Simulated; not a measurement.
# V_Te in CdTe: formation energy and charge states

A Te vacancy (V_Te) in CdTe (F4̄3m), in a supercell of 54 atoms. The energies are r²SCAN results of an electronic-structure code. Formation energies are given with chemical potentials of the pure elements. For Te this is the Te-rich limit, where the defect costs the most; under Cd-rich conditions every energy is 1.13 eV lower. The solid line is the lowest formation energy, dotted lines continue each charge state, and the slope is the charge.

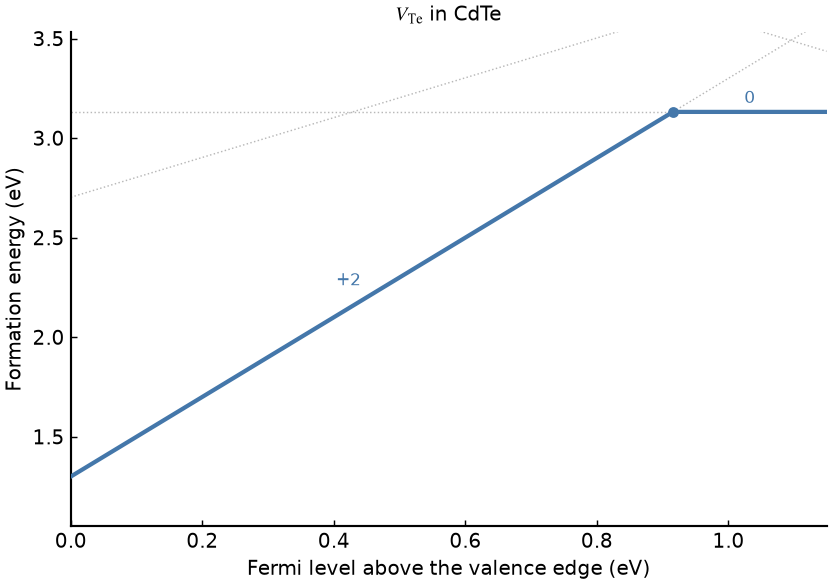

As the Fermi level rises through the gap, the lowest state goes +2 → 0. The transition level is ε(+2/0) = 0.92 eV, counted from the valence edge. +1 is never the lowest state: the defect goes from +2 straight to 0, which is called negative-U behaviour.

| charge state | formation energy at the valence edge (eV) | at the conduction edge (eV) |
| --- | --- | --- |
| +2 | 1.30 | 3.60 |
| +1 | 2.70 | 3.85 |
| 0 | 3.13 | 3.13 |
| −1 | 4.59 | 3.44 |

Charge states from +2 to −1 were run. Charged states carry corrections for the periodic images and the potential's zero, of up to 0.33 eV. The gap is 1.15 eV in r²SCAN, as a rule still less than the measured one.

Unless a measurement is named, the values are calculated.

Measured cost of this study's runs, whether or not they are used above, on shared hosts:

| run | level | formula | atoms | charge | k-mesh | cutoff | hardware | runs | wall time |
| --- | --- | --- | --- | --- | --- | --- | --- | --- | --- |
| relaxation of atoms | r2SCAN, spin-polarised | Cd27Te26 | 53 | -1 | 1×1×1 | 500 eV | 1 × NVIDIA H100 80GB HBM3 with 5 threads of AMD EPYC 7R13 (Zen 3) | 1 | 69 s |
| relaxation of atoms | r2SCAN | Cd27Te26 | 53 | 0 | 1×1×1 | 500 eV | 1 × NVIDIA H100 80GB HBM3 with 5 threads of AMD EPYC 7R13 (Zen 3) | 1 | 33 s |
| relaxation of atoms | r2SCAN, spin-polarised | Cd27Te26 | 53 | +1 | 1×1×1 | 500 eV | 1 × NVIDIA H100 80GB HBM3 with 5 threads of AMD EPYC 7R13 (Zen 3) | 1 | 51 s |
| relaxation of atoms | r2SCAN | Cd27Te26 | 53 | +2 | 1×1×1 | 500 eV | 1 × NVIDIA H100 80GB HBM3 with 5 threads of AMD EPYC 7R13 (Zen 3) | 1 | 18 s |
| relaxation of atoms and bands | r2SCAN | CdTe | 2 | 0 | 3×3×3 | 500 eV | 5 threads of AMD EPYC 7R13 (Zen 3) | 1 | 3.6 s |
| SCF and fields at the nuclei, from a saved state | r2SCAN, spin-polarised | Cd27Te26 | 53 | -1 | 2×2×2 | 500 eV | 1 × NVIDIA H100 80GB HBM3 with 5 threads of AMD EPYC 7R13 (Zen 3) | 1 | 58 s |
| SCF, from a saved state | r2SCAN | Cd27Te26 | 53 | 0 | 2×2×2 | 500 eV | 1 × NVIDIA H100 80GB HBM3 with 5 threads of AMD EPYC 7R13 (Zen 3) | 4 | 8.3 to 25 s each |
| SCF and fields at the nuclei, from a saved state | r2SCAN, spin-polarised | Cd27Te26 | 53 | +1 | 2×2×2 | 500 eV | 1 × NVIDIA H100 80GB HBM3 with 5 threads of AMD EPYC 7R13 (Zen 3) | 1 | 57 s |
| SCF, from a saved state | r2SCAN | Cd27Te26 | 53 | +2 | 2×2×2 | 500 eV | 1 × NVIDIA H100 80GB HBM3 with 5 threads of AMD EPYC 7R13 (Zen 3) | 1 | 27 s |
| SCF and bands | r2SCAN | CdTe | 2 | 0 | 6×6×6 | 500 eV | 5 threads of AMD EPYC 7R13 (Zen 3) | 1 | 3.6 s |
| place-levels (post-processing) | r2SCAN | Cd27Te26 | 53 | 0 | – | – | 5 threads of AMD EPYC 7R13 (Zen 3) | 1 | 0.43 s |

Each time is that of one step. Some steps read the files of earlier runs, which need not all be listed here.
